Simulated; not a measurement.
# C₄H₇Cl (SMILES C=CC(C)Cl): what the fields show

```xyz
12

C     0.5383   -0.6811    1.8578
C     0.0908   -0.7776    0.5721
C    -0.6491    0.2883   -0.2330
C     0.2571    0.7067   -1.4525
Cl   -2.2059   -0.3577   -0.7399
H     0.9951   -1.4324    2.3593
H     0.3416    0.2799    2.4095
H     0.3301   -1.7000    0.0580
H    -0.8091    1.1877    0.4392
H     1.1591    1.1083   -1.1365
H     0.3550   -0.1527   -2.0969
H    -0.3260    1.4756   -2.0030
```

Computed with SCF PBE0, Gaussian basis.

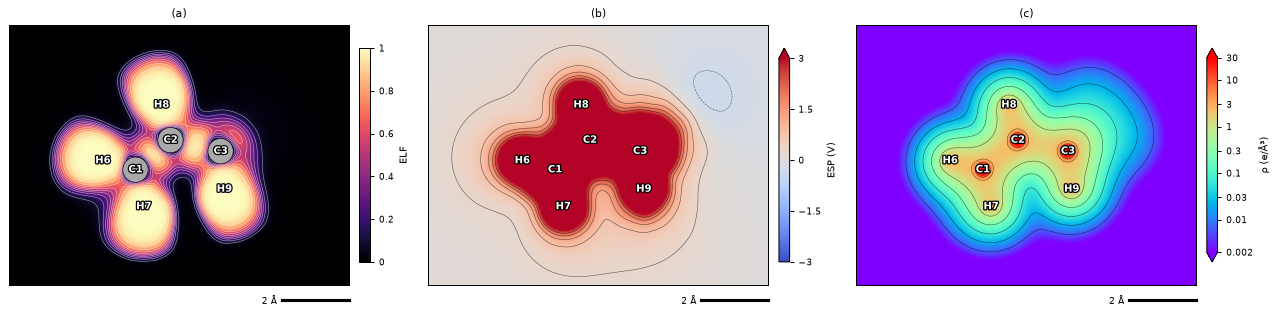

Figure 1. (a) electron localisation function; (b) molecular electrostatic potential; (c) electron density on the plane of atoms C2, C3 and H9. Grey discs cover the atomic cores in the ELF map.

What do the fields say about this system?

Answer. The section cuts through C and H sites. C–C (1.36 Å): the density is about 2.2 e/Å³ at the midpoint; the ELF peaks at about 0.95 between the atoms; a covalent bond. C–H (1.01 Å): ρ is about 2.3 e/Å³ halfway; the ELF climbs to about 1 towards the hydrogen, as it does in any bond to H; an ordinary covalent bond to hydrogen. C–C (1.53 Å): ρ is about 1.7 e/Å³ halfway; the ELF peaks at about 0.95 between the atoms, as expected for a shared electron pair. In this plane, outside the dense part of the molecule, the potential is most negative (−0.3 V) near H12, which lies off the plane.

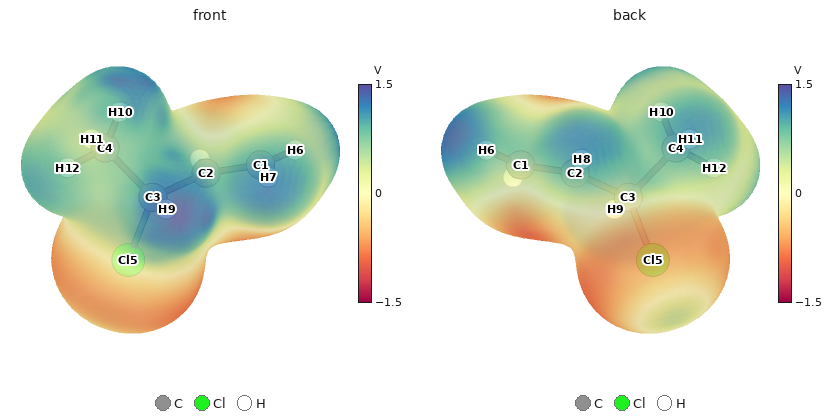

Figure 2. The electrostatic potential painted on the density surface at 0.004 e/bohr³, seen from the front and from behind; red is negative and blue positive.

Where is the surface potential most negative and most positive?

Answer. The most negative region (about −0.9 V) lies over C1, C2 and Cl5, the most positive (about +1.4 V) over H6 and H9. Cl5 shows a σ-hole: about +0.4 V at the tip opposite its bond, against about −0.7 V on its flanks.

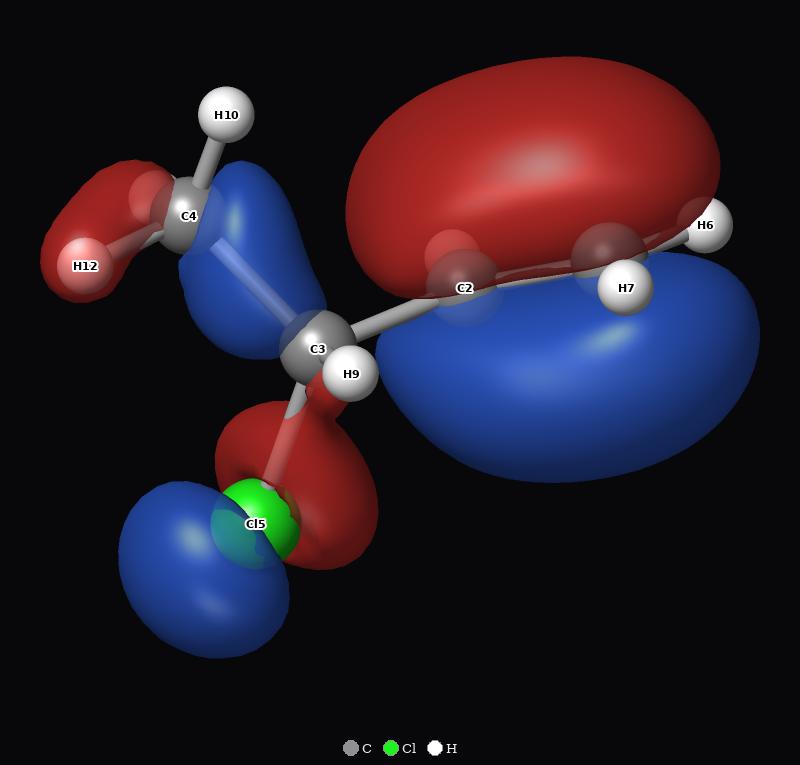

Figure 3. The HOMO at ±0.08 Å⁻³ᐟ² (blue and red are the two phases), seen across its widest extent.

Where does this orbital lie, and at what energy?

Answer. By Hirshfeld shares it lies mainly on C1 (about 40 %), C2 (about 35 %) and Cl5 (about 10 %); π-bonding across C1–C2. Its energy is −7.38 eV.

Time and hardware: the run behind this (12 atoms in its input) took 2.7 s of wall time on one thread of Arm Neoverse V2. The host was shared, and the program was a development build.
